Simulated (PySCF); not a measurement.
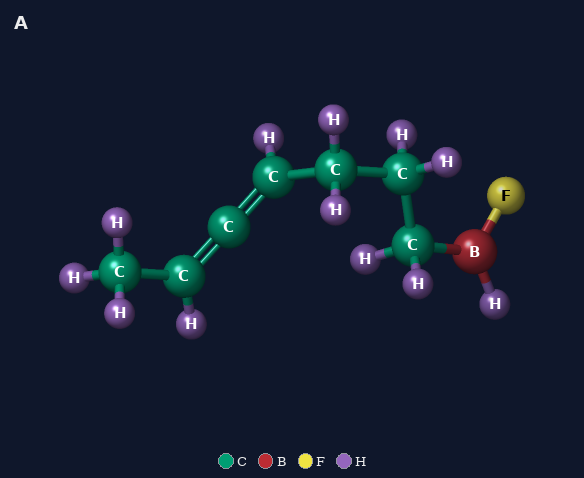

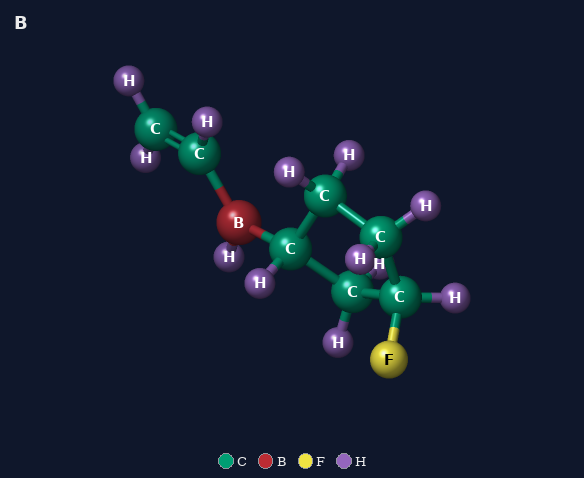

2 stationary structures of one formula. Geometries: GFN2-xTB. Electronic energies: PBE0/pcSseg-1 (PySCF 2.14.0), without zero-point energy. No frequency run is at hand to confirm each as a minimum. Each is one conformer, not always the lowest.

Which is lowest in energy, and by how much?

A is lowest; B lies 64.5 kJ/mol above it. A is `CC=C=CCCCBF`, B is `C=CB[C@@H]1CC[C@@H](F)C1`.

The geometry is semi-empirical. Around B such bond lengths and angles can be off by a tenth of an ångström or more and by several degrees, and values that hang on the shape move with them.

Of two timed runs behind this (PBE0/pcSseg-1 NMR shielding; inputs of 21 atoms), the shorter needed 42 s of wall time and the longer 45 s, on one thread of Arm Neoverse V1 or Arm Neoverse V2. The hosts were shared with other jobs.
